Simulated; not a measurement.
CH8OSi: molecular dynamics (part 1 of 3)

- system: CH8OSi
- method: RKS CAM-B3LYP/def2-SVP

It belongs to a series of runs on one base structure; here: dynamics from the highest image of the converged band.

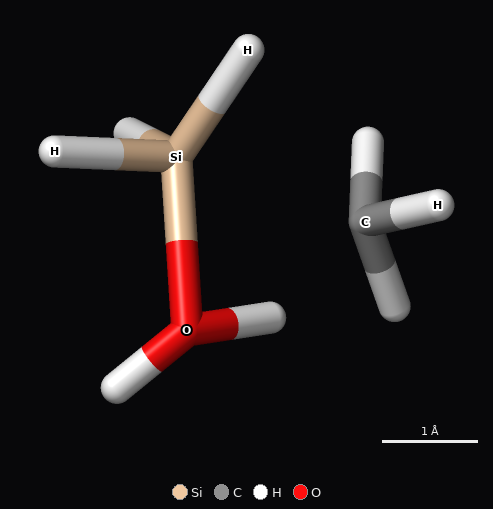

*The starting structure (stick view, seen at a tilt).*

Bond lengths as drawn: C–H 1.10 to 1.11 Å, H–O 0.97 to 1.11 Å, H–Si 1.49 to 1.51 Å and O–Si 1.88 Å.

Input:
```yaml
crystal:
  periodic: [false, false, false]
  atoms:
    - { symbol: Si, position_ang: [-0.208906, 0.072622, -0.007917] }
    - { symbol: C, position_ang: [-0.065277, -0.156734, 2.213931] }
    - { symbol: H, position_ang: [-0.755877, -0.573966, 2.97483] }
    - { symbol: H, position_ang: [0.724052, -0.914321, 2.111431] }
    - { symbol: H, position_ang: [0.383471, 0.749861, 2.648696] }
    - { symbol: H, position_ang: [1.112588, 0.752686, 0.091558] }
    - { symbol: H, position_ang: [-0.660667, 0.544946, -1.373054] }
    - { symbol: H, position_ang: [-0.152529, -1.403251, -0.192462] }
    - { symbol: O, position_ang: [-1.856722, 0.675524, 0.673799] }
    - { symbol: H, position_ang: [-2.696754, 0.384521, 0.282453] }
    - { symbol: H, position_ang: [-1.387878, 0.220111, 1.569032] }
basis:
  gaussian: { orbitals: def2-SVP }
hamiltonian:
  xc: cam_b3lyp
md:
  timestep: 0.5
  n_steps: 200
  ensemble: nve
  temperature: 100.0
  initial_velocities: maxwell_boltzmann
  seed: 5800
```

Run on 2 threads of AMD EPYC (Zen 3), 32 GiB of memory available, shared host.

Launch command:
```bash
dft run input.yaml --threads 2 --pin off --max-ram 3072MiB --backend cpu --events-out ev --progress --plain --runs-dir out
```

The program's output:
```
Engine: dft, x86_64-unknown-linux-gnu
Functional definition: CAM-B3LYP
  parameter alpha = 0.19
  parameter beta = 0.46
  parameter omega = 0.33/bohr
  parameter ac = 0.81
  exchange = (1 - alpha - beta)*b88_x + beta*b88_x_sr(omega) + alpha*exact_x + beta*exact_x_lr(omega)
  correlation = (1 - ac)*vwn5_c + ac*lyp_c
917 factors; integrals over basis functions are off by at most 6.2e-4 eV
334 factors; integrals over basis functions are off by at most 8.1e-7 eV
mean field evaluation 1: about -11078.9685 eV, gradient 4.8e1 eV
mean field evaluation 2: about -11078.6586 eV, gradient 5.0e1 eV
mean field evaluation 4: about -11083.6746 eV, gradient 2.1e0 eV
mean field evaluation 8: about -11083.6857 eV, gradient 3.9e-2 eV
mean field evaluation 16: about -11083.6857 eV, gradient 3.0e-5 eV
mean field -11083.68569461 eV, -407.3179364850 hartree, gradient 3.0e-5 eV, S^2 0.000000; 0 other end points of the search recorded, 0 dependent functions left out
the calculation of the forces begins
reference -11083.68581147 eV, -407.3179407795 hartree; 18, 18 occupied and 68, 68 virtual orbitals, 917 factors
md step     0: t =     0.00 fs  T =   100.0 K  F+E_penalty+E_count = -11083.68569461 eV  E_kin = 0.116334 eV  conserved = -11083.56936061 eV  (24 SCF iters)
these checks for a lower state are left out or cut short: starts, cluster_reference, orbital_swaps, neighbouring_geometries, increment
917 factors; integrals over basis functions are off by at most 6.3e-4 eV
334 factors; integrals over basis functions are off by at most 8.2e-7 eV
mean field -11083.68263298 eV, -407.3178239722 hartree, gradient 2.3e-5 eV, S^2 0.000000; 0 other end points of the search recorded, 0 dependent functions left out
the calculation of the forces begins
reference -11083.68275005 eV, -407.3178282745 hartree; 18, 18 occupied and 68, 68 virtual orbitals, 917 factors
md step     1: t =     0.50 fs  T =    97.4 K  F+E_penalty+E_count = -11083.68263298 eV  E_kin = 0.113345 eV  conserved = -11083.56928767 eV  (26 SCF iters)
[... from here on the SCF iterations and repeated set-up lines of each step are left out, up to the last step ...]
md step     2: t =     1.00 fs  T =    90.4 K  F+E_penalty+E_count = -11083.67425849 eV  E_kin = 0.105152 eV  conserved = -11083.56910655 eV  (25 SCF iters)
md step     3: t =     1.50 fs  T =    81.2 K  F+E_penalty+E_count = -11083.66338369 eV  E_kin = 0.094500 eV  conserved = -11083.56888342 eV  (26 SCF iters)
md step     4: t =     2.00 fs  T =    72.9 K  F+E_penalty+E_count = -11083.65348753 eV  E_kin = 0.084793 eV  conserved = -11083.56869491 eV  (26 SCF iters)
md step     5: t =     2.50 fs  T =    67.8 K  F+E_penalty+E_count = -11083.64751450 eV  E_kin = 0.078913 eV  conserved = -11083.56860142 eV  (25 SCF iters)
md step     6: t =     3.00 fs  T =    67.3 K  F+E_penalty+E_count = -11083.64692860 eV  E_kin = 0.078302 eV  conserved = -11083.56862676 eV  (25 SCF iters)
md step     7: t =     3.50 fs  T =    71.0 K  F+E_penalty+E_count = -11083.65134827 eV  E_kin = 0.082601 eV  conserved = -11083.56874743 eV  (26 SCF iters)
md step     8: t =     4.00 fs  T =    77.4 K  F+E_penalty+E_count = -11083.65890525 eV  E_kin = 0.090003 eV  conserved = -11083.56890252 eV  (25 SCF iters)
md step     9: t =     4.50 fs  T =    84.4 K  F+E_penalty+E_count = -11083.66719980 eV  E_kin = 0.098185 eV  conserved = -11083.56901497 eV  (26 SCF iters)
md step    10: t =     5.00 fs  T =    90.7 K  F+E_penalty+E_count = -11083.67449880 eV  E_kin = 0.105476 eV  conserved = -11083.56902269 eV  (26 SCF iters)
md step    11: t =     5.50 fs  T =    96.1 K  F+E_penalty+E_count = -11083.68068863 eV  E_kin = 0.111780 eV  conserved = -11083.56890849 eV  (26 SCF iters)
md step    12: t =     6.00 fs  T =   102.2 K  F+E_penalty+E_count = -11083.68754735 eV  E_kin = 0.118840 eV  conserved = -11083.56870742 eV  (25 SCF iters)
md step    13: t =     6.50 fs  T =   111.5 K  F+E_penalty+E_count = -11083.69820231 eV  E_kin = 0.129712 eV  conserved = -11083.56849077 eV  (25 SCF iters)
md step    14: t =     7.00 fs  T =   127.0 K  F+E_penalty+E_count = -11083.71604608 eV  E_kin = 0.147719 eV  conserved = -11083.56832729 eV  (25 SCF iters)
md step    15: t =     7.50 fs  T =   150.8 K  F+E_penalty+E_count = -11083.74369448 eV  E_kin = 0.175443 eV  conserved = -11083.56825101 eV  (25 SCF iters)
md step    16: t =     8.00 fs  T =   184.1 K  F+E_penalty+E_count = -11083.78247614 eV  E_kin = 0.214217 eV  conserved = -11083.56825890 eV  (25 SCF iters)
md step    17: t =     8.50 fs  T =   227.1 K  F+E_penalty+E_count = -11083.83249386 eV  E_kin = 0.264153 eV  conserved = -11083.56834114 eV  (24 SCF iters)
md step    18: t =     9.00 fs  T =   278.8 K  F+E_penalty+E_count = -11083.89283188 eV  E_kin = 0.324316 eV  conserved = -11083.56851632 eV  (24 SCF iters)
md step    19: t =     9.50 fs  T =   337.4 K  F+E_penalty+E_count = -11083.96137544 eV  E_kin = 0.392523 eV  conserved = -11083.56885250 eV  (25 SCF iters)
md step    20: t =    10.00 fs  T =   399.3 K  F+E_penalty+E_count = -11084.03396828 eV  E_kin = 0.464523 eV  conserved = -11083.56944501 eV  (25 SCF iters)
md step    21: t =    10.50 fs  T =   458.1 K  F+E_penalty+E_count = -11084.10322643 eV  E_kin = 0.532883 eV  conserved = -11083.57034366 eV  (25 SCF iters)
md step    22: t =    11.00 fs  T =   504.3 K  F+E_penalty+E_count = -11084.15813182 eV  E_kin = 0.586720 eV  conserved = -11083.57141167 eV  (25 SCF iters)
md step    23: t =    11.50 fs  T =   528.0 K  F+E_penalty+E_count = -11084.18645304 eV  E_kin = 0.614286 eV  conserved = -11083.57216731 eV  (26 SCF iters)
md step    24: t =    12.00 fs  T =   524.5 K  F+E_penalty+E_count = -11084.18201141 eV  E_kin = 0.610176 eV  conserved = -11083.57183584 eV  (25 SCF iters)
md step    25: t =    12.50 fs  T =   503.2 K  F+E_penalty+E_count = -11084.15537996 eV  E_kin = 0.585421 eV  conserved = -11083.56995889 eV  (24 SCF iters)
md step    26: t =    13.00 fs  T =   491.1 K  F+E_penalty+E_count = -11084.13876281 eV  E_kin = 0.571372 eV  conserved = -11083.56739054 eV  (24 SCF iters)
md step    27: t =    13.50 fs  T =   520.6 K  F+E_penalty+E_count = -11084.17189875 eV  E_kin = 0.605662 eV  conserved = -11083.56623662 eV  (25 SCF iters)
md step    28: t =    14.00 fs  T =   605.2 K  F+E_penalty+E_count = -11084.27184262 eV  E_kin = 0.704084 eV  conserved = -11083.56775908 eV  (25 SCF iters)
md step    29: t =    14.50 fs  T =   726.3 K  F+E_penalty+E_count = -11084.41572458 eV  E_kin = 0.844973 eV  conserved = -11083.57075207 eV  (25 SCF iters)
md step    30: t =    15.00 fs  T =   846.5 K  F+E_penalty+E_count = -11084.55774303 eV  E_kin = 0.984748 eV  conserved = -11083.57299499 eV  (24 SCF iters)
md step    31: t =    15.50 fs  T =   935.0 K  F+E_penalty+E_count = -11084.66122342 eV  E_kin = 1.087746 eV  conserved = -11083.57347692 eV  (24 SCF iters)
md step    32: t =    16.00 fs  T =   982.0 K  F+E_penalty+E_count = -11084.71501933 eV  E_kin = 1.142416 eV  conserved = -11083.57260370 eV  (24 SCF iters)
md step    33: t =    16.50 fs  T =   995.5 K  F+E_penalty+E_count = -11084.72933059 eV  E_kin = 1.158137 eV  conserved = -11083.57119386 eV  (24 SCF iters)
md step    34: t =    17.00 fs  T =   992.2 K  F+E_penalty+E_count = -11084.72409150 eV  E_kin = 1.154271 eV  conserved = -11083.56982062 eV  (24 SCF iters)
md step    35: t =    17.50 fs  T =   989.6 K  F+E_penalty+E_count = -11084.71998923 eV  E_kin = 1.151256 eV  conserved = -11083.56873344 eV  (24 SCF iters)
md step    36: t =    18.00 fs  T =  1002.3 K  F+E_penalty+E_count = -11084.73404946 eV  E_kin = 1.166049 eV  conserved = -11083.56800020 eV  (24 SCF iters)
md step    37: t =    18.50 fs  T =  1040.5 K  F+E_penalty+E_count = -11084.77805660 eV  E_kin = 1.210420 eV  conserved = -11083.56763686 eV  (24 SCF iters)
md step    38: t =    19.00 fs  T =  1109.1 K  F+E_penalty+E_count = -11084.85797536 eV  E_kin = 1.290306 eV  conserved = -11083.56766892 eV  (24 SCF iters)
md step    39: t =    19.50 fs  T =  1208.0 K  F+E_penalty+E_count = -11084.97340811 eV  E_kin = 1.405262 eV  conserved = -11083.56814646 eV  (24 SCF iters)
md step    40: t =    20.00 fs  T =  1330.4 K  F+E_penalty+E_count = -11085.11685792 eV  E_kin = 1.547742 eV  conserved = -11083.56911598 eV  (25 SCF iters)
md step    41: t =    20.50 fs  T =  1463.6 K  F+E_penalty+E_count = -11085.27322547 eV  E_kin = 1.702676 eV  conserved = -11083.57054920 eV  (24 SCF iters)
md step    42: t =    21.00 fs  T =  1588.9 K  F+E_penalty+E_count = -11085.42065642 eV  E_kin = 1.848437 eV  conserved = -11083.57221944 eV  (24 SCF iters)
md step    43: t =    21.50 fs  T =  1685.6 K  F+E_penalty+E_count = -11085.53452430 eV  E_kin = 1.960949 eV  conserved = -11083.57357508 eV  (24 SCF iters)
md step    44: t =    22.00 fs  T =  1738.4 K  F+E_penalty+E_count = -11085.59616999 eV  E_kin = 2.022390 eV  conserved = -11083.57377994 eV  (24 SCF iters)
md step    45: t =    22.50 fs  T =  1747.5 K  F+E_penalty+E_count = -11085.60519497 eV  E_kin = 2.032986 eV  conserved = -11083.57220859 eV  (24 SCF iters)
md step    46: t =    23.00 fs  T =  1734.8 K  F+E_penalty+E_count = -11085.58748646 eV  E_kin = 2.018113 eV  conserved = -11083.56937320 eV  (24 SCF iters)
md step    47: t =    23.50 fs  T =  1735.5 K  F+E_penalty+E_count = -11085.58614916 eV  E_kin = 2.018934 eV  conserved = -11083.56721536 eV  (24 SCF iters)
md step    48: t =    24.00 fs  T =  1775.5 K  F+E_penalty+E_count = -11085.63304932 eV  E_kin = 2.065544 eV  conserved = -11083.56750515 eV  (24 SCF iters)
md step    49: t =    24.50 fs  T =  1851.6 K  F+E_penalty+E_count = -11085.72394736 eV  E_kin = 2.154095 eV  conserved = -11083.56985186 eV  (24 SCF iters)
md step    50: t =    25.00 fs  T =  1935.4 K  F+E_penalty+E_count = -11085.82377695 eV  E_kin = 2.251528 eV  conserved = -11083.57224850 eV  (24 SCF iters)
md step    51: t =    25.50 fs  T =  1995.8 K  F+E_penalty+E_count = -11085.89505938 eV  E_kin = 2.321818 eV  conserved = -11083.57324105 eV  (24 SCF iters)
md step    52: t =    26.00 fs  T =  2017.7 K  F+E_penalty+E_count = -11085.92003000 eV  E_kin = 2.347252 eV  conserved = -11083.57277765 eV  (24 SCF iters)
md step    53: t =    26.50 fs  T =  2004.2 K  F+E_penalty+E_count = -11085.90307381 eV  E_kin = 2.331524 eV  conserved = -11083.57154998 eV  (24 SCF iters)
md step    54: t =    27.00 fs  T =  1969.4 K  F+E_penalty+E_count = -11085.86133258 eV  E_kin = 2.291101 eV  conserved = -11083.57023154 eV  (24 SCF iters)
md step    55: t =    27.50 fs  T =  1930.1 K  F+E_penalty+E_count = -11085.81451809 eV  E_kin = 2.245322 eV  conserved = -11083.56919617 eV  (24 SCF iters)
md step    56: t =    28.00 fs  T =  1899.9 K  F+E_penalty+E_count = -11085.77873777 eV  E_kin = 2.210183 eV  conserved = -11083.56855458 eV  (24 SCF iters)
md step    57: t =    28.50 fs  T =  1887.7 K  F+E_penalty+E_count = -11085.76428869 eV  E_kin = 2.196014 eV  conserved = -11083.56827509 eV  (24 SCF iters)
md step    58: t =    29.00 fs  T =  1897.5 K  F+E_penalty+E_count = -11085.77577895 eV  E_kin = 2.207491 eV  conserved = -11083.56828818 eV  (24 SCF iters)
md step    59: t =    29.50 fs  T =  1929.3 K  F+E_penalty+E_count = -11085.81302197 eV  E_kin = 2.244477 eV  conserved = -11083.56854473 eV  (24 SCF iters)
md step    60: t =    30.00 fs  T =  1979.4 K  F+E_penalty+E_count = -11085.87179465 eV  E_kin = 2.302767 eV  conserved = -11083.56902735 eV  (24 SCF iters)
md step    61: t =    30.50 fs  T =  2041.1 K  F+E_penalty+E_count = -11085.94423821 eV  E_kin = 2.374507 eV  conserved = -11083.56973163 eV  (24 SCF iters)
md step    62: t =    31.00 fs  T =  2104.7 K  F+E_penalty+E_count = -11086.01916336 eV  E_kin = 2.448535 eV  conserved = -11083.57062788 eV  (24 SCF iters)
md step    63: t =    31.50 fs  T =  2158.6 K  F+E_penalty+E_count = -11086.08283890 eV  E_kin = 2.511238 eV  conserved = -11083.57160060 eV  (24 SCF iters)
md step    64: t =    32.00 fs  T =  2190.9 K  F+E_penalty+E_count = -11086.12117271 eV  E_kin = 2.548810 eV  conserved = -11083.57236320 eV  (24 SCF iters)
md step    65: t =    32.50 fs  T =  2193.7 K  F+E_penalty+E_count = -11086.12441125 eV  E_kin = 2.551985 eV  conserved = -11083.57242667 eV  (24 SCF iters)
md step    66: t =    33.00 fs  T =  2168.8 K  F+E_penalty+E_count = -11086.09438244 eV  E_kin = 2.523040 eV  conserved = -11083.57134224 eV  (24 SCF iters)
md step    67: t =    33.50 fs  T =  2132.6 K  F+E_penalty+E_count = -11086.05020880 eV  E_kin = 2.480884 eV  conserved = -11083.56932471 eV  (24 SCF iters)
md step    68: t =    34.00 fs  T =  2111.2 K  F+E_penalty+E_count = -11086.02370527 eV  E_kin = 2.456067 eV  conserved = -11083.56763830 eV  (24 SCF iters)
md step    69: t =    34.50 fs  T =  2125.5 K  F+E_penalty+E_count = -11086.04033098 eV  E_kin = 2.472641 eV  conserved = -11083.56769035 eV  (24 SCF iters)
md step    70: t =    35.00 fs  T =  2174.6 K  F+E_penalty+E_count = -11086.09925263 eV  E_kin = 2.529803 eV  conserved = -11083.56945000 eV  (24 SCF iters)
md step    71: t =    35.50 fs  T =  2237.0 K  F+E_penalty+E_count = -11086.17388155 eV  E_kin = 2.602444 eV  conserved = -11083.57143732 eV  (24 SCF iters)
md step    72: t =    36.00 fs  T =  2287.0 K  F+E_penalty+E_count = -11086.23289923 eV  E_kin = 2.660550 eV  conserved = -11083.57234949 eV  (24 SCF iters)
md step    73: t =    36.50 fs  T =  2310.3 K  F+E_penalty+E_count = -11086.25974561 eV  E_kin = 2.687702 eV  conserved = -11083.57204386 eV  (24 SCF iters)
md step    74: t =    37.00 fs  T =  2307.9 K  F+E_penalty+E_count = -11086.25603244 eV  E_kin = 2.684896 eV  conserved = -11083.57113656 eV  (24 SCF iters)
md step    75: t =    37.50 fs  T =  2289.2 K  F+E_penalty+E_count = -11086.23335073 eV  E_kin = 2.663097 eV  conserved = -11083.57025373 eV  (24 SCF iters)
md step    76: t =    38.00 fs  T =  2264.5 K  F+E_penalty+E_count = -11086.20402857 eV  E_kin = 2.634348 eV  conserved = -11083.56968090 eV  (24 SCF iters)
md step    77: t =    38.50 fs  T =  2241.0 K  F+E_penalty+E_count = -11086.17648169 eV  E_kin = 2.607092 eV  conserved = -11083.56938968 eV  (24 SCF iters)
md step    78: t =    39.00 fs  T =  2222.9 K  F+E_penalty+E_count = -11086.15521821 eV  E_kin = 2.586007 eV  conserved = -11083.56921094 eV  (25 SCF iters)
md step    79: t =    39.50 fs  T =  2212.7 K  F+E_penalty+E_count = -11086.14308992 eV  E_kin = 2.574087 eV  conserved = -11083.56900337 eV  (25 SCF iters)
md step    80: t =    40.00 fs  T =  2213.0 K  F+E_penalty+E_count = -11086.14326922 eV  E_kin = 2.574516 eV  conserved = -11083.56875294 eV  (25 SCF iters)
md step    81: t =    40.50 fs  T =  2227.1 K  F+E_penalty+E_count = -11086.15940443 eV  E_kin = 2.590820 eV  conserved = -11083.56858483 eV  (24 SCF iters)
md step    82: t =    41.00 fs  T =  2256.5 K  F+E_penalty+E_count = -11086.19375302 eV  E_kin = 2.625064 eV  conserved = -11083.56868918 eV  (25 SCF iters)
md step    83: t =    41.50 fs  T =  2299.6 K  F+E_penalty+E_count = -11086.24439188 eV  E_kin = 2.675190 eV  conserved = -11083.56920164 eV  (25 SCF iters)
md step    84: t =    42.00 fs  T =  2349.4 K  F+E_penalty+E_count = -11086.30330705 eV  E_kin = 2.733207 eV  conserved = -11083.57010012 eV  (24 SCF iters)
md step    85: t =    42.50 fs  T =  2394.6 K  F+E_penalty+E_count = -11086.35692355 eV  E_kin = 2.785765 eV  conserved = -11083.57115872 eV  (24 SCF iters)
md step    86: t =    43.00 fs  T =  2422.1 K  F+E_penalty+E_count = -11086.38971483 eV  E_kin = 2.817742 eV  conserved = -11083.57197290 eV  (24 SCF iters)
md step    87: t =    43.50 fs  T =  2422.7 K  F+E_penalty+E_count = -11086.39043212 eV  E_kin = 2.818369 eV  conserved = -11083.57206358 eV  (24 SCF iters)
```

Cost: the CAM-B3LYP/def2-SVP dynamics run behind this (11 atoms in its input) took 6 min of wall time on 2 threads of AMD EPYC 7R43 (Zen 3). The machine was shared, and the program was a development build.
